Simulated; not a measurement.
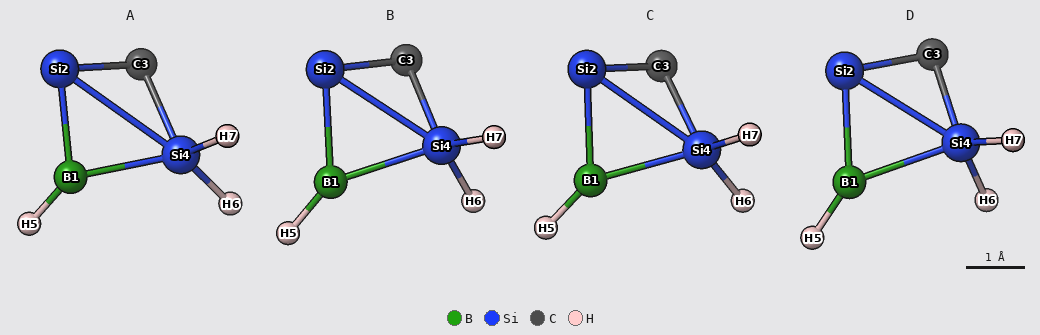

4 geometries from one relaxation of CH$_{3}$BSi$_{2}$, in shuffled order. Style: ball-and-stick. Shown face on.

All numbers below come from an electronic-structure code, RKS PBE0-D4/def2-TZVP. Settings: force threshold 0.005 eV/Å; at most 200 steps.

**Order the frames from highest to lowest energy.**

A, C, B, D. They are steps 0, 1, 2, 10, at +56.6 kJ/mol, +18.6 kJ/mol, +6.66 kJ/mol relative to the last. The energy falls by 56.6 kJ/mol in 9 accepted moves (10 points after the start). Largest force component: 2 eV/Å at the start, 0.0037 eV/Å at the end. The line search rejected the trial step at point 6 of the run, counted from 0. The atom that moves furthest after the best rigid fit is H6 (0.42 Å). Largest moves by element: H 0.42 Å, C 0.26 Å, Si 0.24 Å, B 0.12 Å. Near-neighbour distances that change, for instance: Si2–Si4 2.570 → 2.366 Å, B1–Si4 1.954 → 2.043 Å, B1–Si2 1.880 → 1.934 Å, C3–Si4 1.944 → 1.894 Å. Among the angles between lasting bonds that change: B1–Si4–H6 121.2° → 93.9°, Si2–Si4–H6 147.3° → 123.7°, Si2–Si4–H7 105.5° → 123.5°.

Timing: the PBE0-D4/def2-TZVP relaxation behind this (7 atoms in its input) took 41 s of wall time on 2 threads of Arm Neoverse V1. Launch command: `dft run in.yaml --threads 2 --pin off --events-out ev --progress --plain --max-ram 4352MiB`. The host was shared with other jobs. The program was a development build.
